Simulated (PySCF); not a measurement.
# C2H6AlClO (SMILES C[CH2][Al]([OH])[Cl]): BP86/def2-SVP

Aim: the vertical ionisation energy of C2H6AlClO at BP86/def2-SVP, from 2 runs. Input form: a Python script.

Program for the calculation: PySCF 2.14.0.

## Step 1: The structure to begin with

The species is C2H6AlClO (11 atoms), meant as a singlet with charge 0. As SMILES, `C[CH2][Al]([OH])[Cl]`. The coordinates come from a PBE0-D4/def2-TZVP relaxation. This is one conformer, not always the lowest.

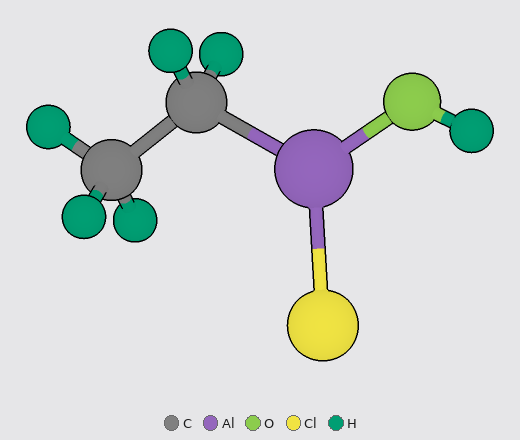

The structure, seen from a chosen angle (carbon grey, aluminium purple, oxygen green, chlorine yellow, hydrogen teal).

## Step 2: A single-point energy at BP86/def2-SVP

Contents of input.py:

```python
# C[CH2][Al]([OH])[Cl]
from pyscf import gto, dft

molecule = gto.M(
    atom='''
C     -1.352666    -0.374733    -2.857077
C     -0.149099    -1.431468    -0.455235
Al     0.939761     1.038593     2.028054
O      2.310379     0.087683     4.750394
Cl     0.459770     4.944090     1.425420
H     -0.058015     0.867384    -3.878852
H     -3.039058     0.741340    -2.440581
H     -1.914482    -1.882923    -4.153807
H      1.500632    -2.598940    -0.917084
H     -1.451688    -2.726686     0.505880
H      2.878242     1.227944     6.031250
''',
    spin=0,
    unit='bohr',
    max_memory=1860,
    basis='def2-svp',
    verbose=3,
)

ks = dft.RKS(molecule)
ks.xc = 'bp86'
ks.grids.level = 5
ks.conv_tol = 1e-10
ks.kernel()
if not ks.converged:
    ks = ks.newton().run(ks.mo_coeff, ks.mo_occ)

e_final = ks.e_tot
print('E(%s) = %.9f' % ('BP86', e_final))
```

Started as:

```console
$ OMP_NUM_THREADS=1 python input.py
```

Log:

```text
converged SCF energy = -857.529505548853
E(BP86) = -857.529505549
```

Run time: 36 s. Hardware: 1 thread of Arm Neoverse V1, shared host; peak memory 0.58 GiB.

## Step 3: The doublet cation

Contents of run.py:

```python
from pyscf import gto, dft

system = gto.Mole()
system.atom = [
    ('C', (-0.715800, -0.198300, -1.511900)),
    ('C', (-0.078900, -0.757500, -0.240900)),
    ('Al', (0.497300, 0.549600, 1.073200)),
    ('O', (1.222600, 0.046400, 2.513800)),
    ('Cl', (0.243300, 2.616300, 0.754300)),
    ('H', (-0.030700, 0.459000, -2.052600)),
    ('H', (-1.608200, 0.392300, -1.291500)),
    ('H', (-1.013100, -0.996400, -2.198100)),
    ('H', (0.794100, -1.375300, -0.485300)),
    ('H', (-0.768200, -1.442900, 0.267700)),
    ('H', (1.523100, 0.649800, 3.191600)),
]
system.max_memory = 1860
system.charge = 1
system.verbose = 3
system.spin = 1
system.basis = 'def2-svp'
system.build()

mf = dft.UKS(system, xc='bp86')
mf.conv_tol = 1e-10
mf.grids.level = 5
mf.kernel()
if not mf.converged:
    mf = mf.newton().run(mf.mo_coeff, mf.mo_occ)

etot = mf.e_tot
print('Final energy', etot)
```

Started as:

```console
$ OMP_NUM_THREADS=1 python run.py
```

Log:

```text
WARN: HOMO -0.339247335205327 >= LUMO -0.33924733520533

converged SCF energy = -857.168556463093  <S^2> = 0.7519041  2S+1 = 2.0019032
Final energy -857.1685564630927
```

Run time: 97 s. Hardware: 1 thread of Arm Neoverse V1, shared host; peak memory 0.6 GiB.

## Step 4: What came out

At BP86/def2-SVP:

```
                                          quantity          value
                   singlet C2H6AlClO: total energy  -857.52951 Eh
                  singlet C2H6AlClO: dipole moment         0.75 D
                    singlet C2H6AlClO: HOMO energy       -6.81 eV
                    singlet C2H6AlClO: LUMO energy       -0.82 eV
                  singlet C2H6AlClO: HOMO–LUMO gap        5.99 eV
                      doublet cation: total energy  -857.16856 Eh
doublet cation: HOMO energy (highest over α and β)      -12.87 eV
 doublet cation: LUMO energy (lowest over α and β)      -12.74 eV
                              doublet cation: ⟨S²⟩          0.752
vertical ionisation energy (to the doublet cation)       9.822 eV
```

**Reading.** The vertical ionisation energy comes to 9.82 eV (948 kJ/mol). −ε(HOMO) before ionisation, 6.81 eV, is 3.01 eV below this ionisation energy. Mulliken charges (singlet C2H6AlClO) run from -0.40 on O4 to +0.66 on Al3.
